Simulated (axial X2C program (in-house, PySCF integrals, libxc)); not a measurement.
**Run report: AcLi, relativistic diatomic calculation**

System: AcLi, single determinant with Ω = 0. The distance is the PBE0 minimum at charge 0.
Method: expectation values, HF and Kohn-Sham, two-component X2C with atomic mean-field Coulomb and Gaunt terms, Ac dyall-cv3z, Li dyall-cv3z (cores contracted) (axial X2C program (in-house, PySCF integrals, libxc)).

Results in brief:

| quantity | value |
| --- | --- |
| outcome | converged; the levels of theory disagree widely |
| hardware | 1 thread of Arm Neoverse V2, 24 GiB of memory available, shared host |
| wall time | 4.8 s |
| peak memory | 0.45 GiB |

The input:
```
{"zs": [89, 3], "q": 0, "bas": ["dyall-cv3z", "dyall-cv3z"], "r0": 3.19, "levels": ["PBE0", "HF", "LDA", "TPSSh", "B3LYP"], "nst": 2}
```

The line is the task of a batch: nuclear charges, charge, bases, the levels to run, a first guess of the distance and further settings. This report covers the levels named above. The log is that of the reference distance, started from orbitals converged before.

Launched within a batch (the task file carries these settings):
```bash
python <driver script> task.json out
```

Log:
```
two-component X2C + atomic mean field  PBE0
basis functions 243  fitting functions 1127  grid points 5089
iter        total energy     max residual
   1     -25739.711483905     1.91e-05
   2     -25739.711483905     7.86e-07
converged
one-electron -35032.32807662  Coulomb 9738.03424584  exact exchange -112.93080982  xc functional -345.85861009  nuclear repulsion 40.47273426  atomic mean-field constant -27.10096749
```

Expectation values by level of theory:

```
                                             quantity      PBE0        HF       LDA     TPSSh     B3LYP
effective field for an electron dipole moment (GV/cm)         –         –         –         –         –
           field gradient at the first nucleus (a.u.)     −3.69     −6.16     −3.06     −3.56     −3.54
          field gradient at the second nucleus (a.u.)  −0.00862  −0.00833  −0.00796  −0.00863  −0.00852
                           A∥/gI, first nucleus (MHz)         –         –         –         –         –
                          A∥/gI, second nucleus (MHz)         –         –         –         –         –
```

Each column comes from one determinant, in a basis with contracted cores. A dash marks a value that vanishes by symmetry, wasn't computed or didn't converge. The levels disagree widely: the field gradient at the first nucleus runs from −6.16 to −3.06 a.u. These values aren't reliable properties of the molecule.

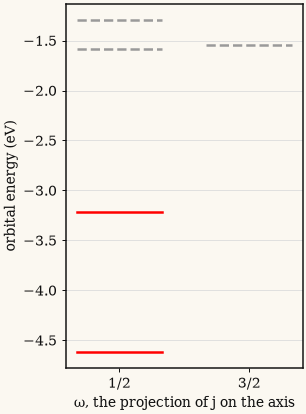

*Orbital energies (PBE0) near the frontier at 3.49 Å, filled (solid) and empty (dashed); the Kramers partners at −ω are degenerate and not drawn.*

The highest filled spinor (1/2; 52 % Ac d, 20 % Li s) lies at −3.22 eV, the lowest empty one (1/2; 55 % Ac d, 21 % Ac p) at −1.59 eV.
